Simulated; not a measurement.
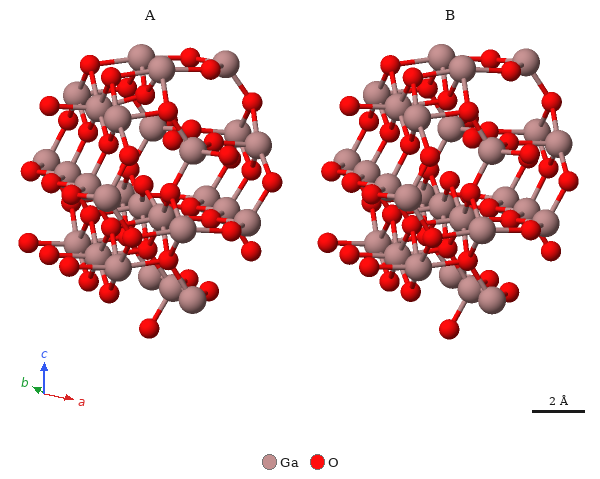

Two geometries of a defect cell of composition Ga$_{47}$O$_{73}$ (cell charge −2), drawn at one scale. One is the start of a relaxation, the other its converged end. Style: ball-and-stick. Shown: the atoms within 5.8 Å of the atom that moves most (axes of the cell of the calculation (origin shifted)), slightly off an axis.

Theory: DFT, PBEsol, PAW, plane waves. Set-up: plane-wave cutoff 420 eV; k-point mesh 1 × 1 × 1; mesh shifted by (0.25, 0.25, 0.25); collinear spin; atoms relaxed in a fixed cell; force threshold 0.03 eV/Å; at most 80 steps.

> Which of the two is the end point?

Structure A is the relaxed one. The largest move is that of an O atom, 0.29 Å roughly along [−1 0 −1]. By element the largest moves are O 0.29 Å, Ga 0.10 Å. The cell doesn't change. Near-neighbour distances that change, for instance: O–O 1.826 → 2.128 Å, Ga–O 2.111 → 1.937 Å, Ga–O 1.998 → 1.824 Å, Ga–O 1.998 → 1.860 Å. Among the angles between lasting bonds that change: Ga–O–Ga 125.2° → 135.3°, O–Ga–O 170.9° → 161.4°, O–Ga–O 94.0° → 103.3°. The energy falls by 3.907 eV per cell of the calculation in 5 geometry steps. Largest force component: 3.1 eV/Å at the start, 0.029 eV/Å at the end.

Limits of the set-up: the cell is charged, on a uniform background, and energies carry no finite-size correction.

The PBEsol relaxation behind this (120 atoms in its input) took 9.8 s of wall time on one NVIDIA GB200 GPU, with 8 threads of Arm Neoverse V2. The command was `dft run in.yaml --threads 8 --pin off --max-ram 118750MiB --runs-dir r --events-out ev --progress --plain --backend cuda --devices 0, --max-vram 170GiB`. The host was shared, so the time is rough. The program was a development build.
